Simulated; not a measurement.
**Run report: CuO, single-point calculation**

CuO (P6₃mc, 4 atoms in the cell), computed with DFT, PBE, all-electron LAPW, no spin polarisation.

Figures and captions count atoms from 1; the log counts them from 0 in places.

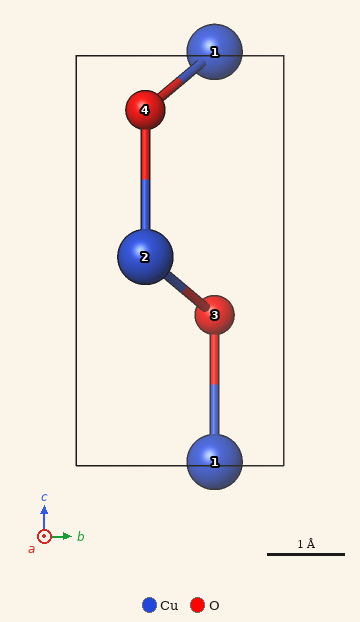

*The input geometry (ball-and-stick view of the cell of the calculation, along the a axis; atoms are numbered from 1 in the order of the input).*

Near neighbours in the crystal (not all of them lie inside the picture): Cu has 4 O at 1.93 to 1.97 Å; O has 4 Cu at 1.93 to 1.97 Å.

## The input
```yaml
crystal:
  lattice:
    - [3.147943798, 0.0, 0.0]
    - [-1.573971899, 2.7261992987, 0.0]
    - [0.0, 0.0, 5.3860353229]
  atoms:
    - { symbol: Cu, position: [0.3333333333, 0.6666666667, 0.0088223458] }
    - { symbol: Cu, position: [0.6666666667, 0.3333333333, 0.5088223458] }
    - { symbol: O, position: [0.3333333333, 0.6666666667, 0.3671776542] }
    - { symbol: O, position: [0.6666666667, 0.3333333333, 0.8671776542] }
kpoints:
  mp_grid: { grid: [13, 13, 7] }
  band_path:
    path:
      - [0.0, 0.0, 0.0]
      - [0.5, 0.0, 0.0]
      - [0.3333333333, 0.3333333333, 0.0]
      - [0.0, 0.0, 0.0]
      - [0.0, 0.0, 0.5]
      - [0.5, 0.0, 0.5]
      - [0.3333333333, 0.3333333333, 0.5]
      - [0.0, 0.0, 0.5]
      - [0.5, 0.0, 0.5]
    npoints: 14
scf:
  occupations: { method: fermi_dirac, width: 0.05 }
  algorithm: density_mixing
hamiltonian:
  xc: pbe
  pseudopotentials: { kind: all_electron, lapw: { basis_error: 0.001 } }
output:
  forces: true
  stress: true
  eigenvalues: true
  populations: true
accuracy: medium
```

Run on 1 thread of AMD EPYC (Zen 3), 128 GiB of memory available, shared host.

Launch command:
```bash
dft run input.yaml --threads 1 --pin off --max-ram 4096MiB --backend cpu --events-out ev --progress --plain --runs-dir out
```

## The program's output
```
Cu: projections on atomic orbitals take those of the free atom 1s2 2s2 2p6 3s2 3p6 3d10 4s1, of charge +0.00 (hamiltonian.pseudopotentials.projection_atoms)
O: projections on atomic orbitals take those of the free atom 1s2 2s2 2p4, of charge +0.00 (hamiltonian.pseudopotentials.projection_atoms)
LAPW: plane waves up to 10.862 Å⁻¹, error target 1.0e-3 eV per atom; small_component_spin mean_spin; O in spheres of 0.865 Å, 8 of its electrons in bands, Dirac shells []; Cu in spheres of 1.065 Å, 19 of its electrons in bands, Dirac shells [] (how accurate: hamiltonian.pseudopotentials.lapw.basis_error, Limitations)
Engine: dft, x86_64-unknown-linux-gnu
Pseudopotentials: kind: all_electron
Pseudopotential: Cu, LAPW, valence charge 19, lapw/all_electron/scalar/gaussian/Cu, Koelling and Harmon's equation, gaussian nucleus
Pseudopotential: O, LAPW, valence charge 8, lapw/all_electron/scalar/gaussian/O, Koelling and Harmon's equation, gaussian nucleus
Functional definition: PBE
  parameter kappa = 0.804
  parameter beta = 0.06672455060314922
  exchange = pbe_x(kappa = kappa, mu = beta*pi^2/3)
  correlation = pbe_c(beta = beta)
Crystal: 4 atoms, lattice volume = 46.223 Å³
Basis set: ecut = 449.5457424446362 eV, 1015 PW (Γ), exchange–correlation at level 2
Bands: 33, of which v1, the nominal top of the filled ones, is band 27 counted from 1 (26 counted from 0)
Symmetry: 12 space group operations
Space group: P63mc (ITA 186), of the structure as read, at distance tolerance 3.6e-5 Å
k-points: 84 of 1183 (time reversal used)
Non-local potential: Cu, projectors of the file, none
Non-local potential: O, projectors of the file, none
Initial density: superposition of atomic densities (chi_scale 0.1, normalization cell, long waves kept (reshape's long-wave potential 0.00 eV rms))
Initial wavefunctions: plane waves of lowest kinetic energy (no species holds an atomic orbital)
Functional: x = pbe(κ = 0.804, μ = 0.2195149727645171), c = pbe(β = 0.06672455060314922)
iter 1 solved again at ethr=2.39e-2 eV; its pass at ethr=1.00e-1 eV (dr2=1.29e1 eV) is discarded
SCF iter   1: F=—  HF=-94168.147656 eV  |F-HF|=—  |Δ(HF+E_count)|=         —  Δρ=1.55e-1  dr2=1.29e1  ethr=2.39e-2  ⟨swp⟩=2.0  Hψ=17472  notcnv=0
preconditioner: auto → LDOS  [metal: Δε(μ)=0.007 eV  Ē_g=11.427 eV  σ=0.050 eV  W_gap=0.03  n_scr=22 (ndim 8)  ℏωp=31.8 eV  f_vac=0.039  D(μ)=9.20/eV (n_scr^D=148)  β→1.0]
SCF iter   2: F=—  HF=-94164.456451 eV  |F-HF|=—  |Δ(HF+E_count)|=    3.69e0  Δρ=1.02e-1  dr2=5.52e0  ethr=2.39e-2  ⟨swp⟩=2.0  Hψ=8316  notcnv=0
SCF iter   3: F=—  HF=-94162.484204 eV  |F-HF|=—  |Δ(HF+E_count)|=    1.97e0  Δρ=3.70e-2  dr2=7.08e-1  ethr=1.02e-2  ⟨swp⟩=2.0  Hψ=8485  notcnv=0
iter 4 solved again at ethr=6.98e-5 eV; its pass at ethr=1.31e-3 eV (dr2=3.77e-2 eV) is discarded
SCF iter   4: F=—  HF=-94162.044211 eV  |F-HF|=—  |Δ(HF+E_count)|=         —  Δρ=9.17e-3  dr2=3.78e-2  ethr=6.98e-5  ⟨swp⟩=2.0  Hψ=14173  notcnv=0
the basis was enlarged: its passes take 504.4 KiB over the memory plan, 1 of 1 planned eigensolver slots
SCF iter   5: F=—  HF=-94162.061784 eV  |F-HF|=—  |Δ(HF+E_count)|=   1.76e-2  Δρ=2.17e-3  dr2=2.26e-3  ethr=6.98e-5  ⟨swp⟩=2.0  Hψ=8484  notcnv=0
SCF iter   6: F=—  HF=-94162.060506 eV  |F-HF|=—  |Δ(HF+E_count)|=   1.28e-3  Δρ=6.27e-4  dr2=2.05e-4  ethr=4.19e-6  ⟨swp⟩=2.0  Hψ=8039  notcnv=0
SCF iter   7: F=—  HF=-94162.060480 eV  |F-HF|=—  |Δ(HF+E_count)|=   2.61e-5  Δρ=6.81e-5  dr2=1.53e-6  ethr=3.80e-7  ⟨swp⟩=2.0  Hψ=8039  notcnv=0
SCF iter   8: F=—  HF=-94162.060483 eV  |F-HF|=—  |Δ(HF+E_count)|=   2.22e-6  Δρ=2.00e-5  dr2=1.69e-7  ethr=2.83e-9  ⟨swp⟩=3.0  Hψ=8629  notcnv=0
SCF iter   9: F=-94162.060483 eV  HF=-94162.060483 eV  |F-HF|=2.72e-9  |Δ(HF+E_count)|=   8.72e-8  Δρ=3.19e-6  dr2=2.79e-9  ethr=3.13e-10  ⟨swp⟩=3.0  Hψ=8233  notcnv=0
SCF 1 converged in 9 iterations: F = -94162.060483 eV  dr2 = 2.79e-9
NSCF: frozen V_eff on 113 k-points
SCF converged after 9 iterations
Free energy (F): -94162.060483 eV
Harris-Foulkes:  -94162.060483 eV  (|F-HF|=2.72e-9)
Internal energy: -94162.020247 eV  (E = F + TS)
E sigma→0 (E₀):  -94162.040365 eV
Entropy (-TS):   -0.040236 eV (-10.059 meV/atom)
Fermi energy:    9.701831 eV
--- Per-component energies (eV) ---
  E_band       = -2942.144612
  E_kinetic    = 95703.176637
  E_xc         = -4142.700222
  E_electrostatic = -185722.496661  (all electrons and nuclei)
  E_smearing   = -0.040236  (= −TS)
  E_closure    = 0.000000  (closes the sum)
  E_atoms      = -94142.871920  (free atoms, spherical and without spin; not in F)
  Σ components = -94162.060483   (vs F -94162.060483, Δ=0.00e0)
  Basis errors (estimates in eV, not in F): energy 4.3e-4 per atom: plane waves 4.0e-4 (2.4e-4 summed), levels above the bands 7.0e-87, relativity 1.1e-7, radial functions 3.7e-5, core shells 8.2e-9; eigenvalues (radial functions only) 2.7e-6; not estimated: angular momenta, meshes, grids; target (lapw.basis_error) 1.0e-3; muffin-tin radii O 0.865 Å, Cu 1.065 Å
--- Forces (eV/Å), atoms counted from 1 ---
  atom   1  Cu     0.00000000     0.00000000     0.00050631
  atom   2  Cu     0.00000000    -0.00000000     0.00050631
  atom   3  O      0.00000000     0.00000000    -0.00051255
  atom   4  O     -0.00000000    -0.00000000    -0.00051255
  max |Σ_I F_I| component: 1.25e-5 eV/Å
--- Stress (GPa, compression-positive) ---
        0.014198      -0.000000      -0.000000
       -0.000000       0.014198       0.000000
        0.000000       0.000000       0.047638
  P = ⅓ Tr σ = 0.0253 GPa (0.253 kbar)
--- Band table (eV; the first three rows and the last of 84) ---
  k-point 0: bands = ["-496.6065", "-496.6065", "-102.4159", "-102.4156", "-59.8102", "-59.8043", "-59.7862", "-59.7862", "-59.7853", "-59.7853", "-9.2294", "-8.6104", "3.4848", "4.5970", "4.9670", "4.9670", "5.2794", "5.2794", "7.5315", "7.5315", "7.8090", "7.8090", "7.8132", "9.5631", "9.5631", "10.3421", "10.4680", "10.4680", "10.7890", "15.8008", "17.3990", "23.5070", "24.1349"]
  k-point 1: bands = ["-496.6065", "-496.6065", "-102.4159", "-102.4156", "-59.8099", "-59.8046", "-59.7862", "-59.7862", "-59.7854", "-59.7854", "-9.2003", "-8.6427", "3.5174", "4.5143", "4.9785", "4.9785", "5.2591", "5.2591", "7.5487", "7.5487", "7.8006", "7.8006", "7.9263", "9.6068", "9.6068", "10.0341", "10.4230", "10.4230", "11.2004", "15.3683", "17.8153", "22.9441", "24.1367"]
  k-point 2: bands = ["-496.6065", "-496.6065", "-102.4158", "-102.4156", "-59.8091", "-59.8054", "-59.7861", "-59.7861", "-59.7855", "-59.7855", "-9.1180", "-8.7323", "3.6202", "4.3025", "5.0125", "5.0125", "5.2053", "5.2053", "7.5955", "7.5955", "7.7727", "7.7727", "8.2361", "9.6043", "9.7307", "9.7307", "10.2969", "10.2969", "11.9044", "14.5463", "18.6124", "21.8027", "24.1703"]
  k-point 83: bands = ["-496.6065", "-496.6065", "-102.4153", "-102.4153", "-59.8068", "-59.8066", "-59.7907", "-59.7906", "-59.7897", "-59.7895", "-8.4088", "-8.3961", "4.1034", "4.1066", "4.5061", "4.5496", "5.4614", "5.4670", "7.4534", "7.5063", "7.8931", "7.8933", "8.1475", "8.1844", "8.4918", "8.7364", "9.1875", "9.2388", "17.3979", "17.3980", "18.4117", "18.6722", "19.1749"]
--- Löwdin populations: 4 sites ---
  site symbol       q [e]
     0     Cu     27.8925
     1     Cu     27.8925
     2      O      8.9588
     3      O      8.9588
  spilling = 0.004020 (of n_electrons = 74.000000)
```

## File populations.tsv
```
# site	symbol	l	j	q
# orbitals = lowdin
# n_electrons = 74.000000
# spilling = 0.004020
# projection_atom_Cu: 1s2 2s2 2p6 3s2 3p6 3d10 4s1
# projection_atom_O: 1s2 2s2 2p4
0	Cu	0_1S	-	1.999995
0	Cu	0_2S	-	1.999746
0	Cu	0_3S	-	1.992586
0	Cu	0_4S	-	0.500130
0	Cu	1_2P	-	5.999998
0	Cu	1_3P	-	5.998647
0	Cu	2_3D	-	9.401373
1	Cu	0_1S	-	1.999995
1	Cu	0_2S	-	1.999746
1	Cu	0_3S	-	1.992586
1	Cu	0_4S	-	0.500130
1	Cu	1_2P	-	5.999998
1	Cu	1_3P	-	5.998647
1	Cu	2_3D	-	9.401373
2	O	0_1S	-	1.999150
2	O	0_2S	-	1.857382
2	O	1_2P	-	5.102243
3	O	0_1S	-	1.999150
3	O	0_2S	-	1.857382
3	O	1_2P	-	5.102243
```

## Results in brief

| quantity | value |
| --- | --- |
| outcome | converged |
| space group (tolerance 0.01 Å) | P6₃mc (186) |
| electrons in bands (core shells apart) | 54 |
| free energy | −94162.0605 eV |
| Fermi energy | 9.702 eV |
| pressure | 0.03 GPa |
| largest force (length of the vector) | 0.001 eV/Å |
| wall time | 2.6 min |
| peak memory | 0.67 GiB |

## Notes

Settings chosen away from the usual ones: accuracy = "medium", scf.algorithm = "density_mixing". The run has no spin polarisation, so a magnetic state may lie lower.
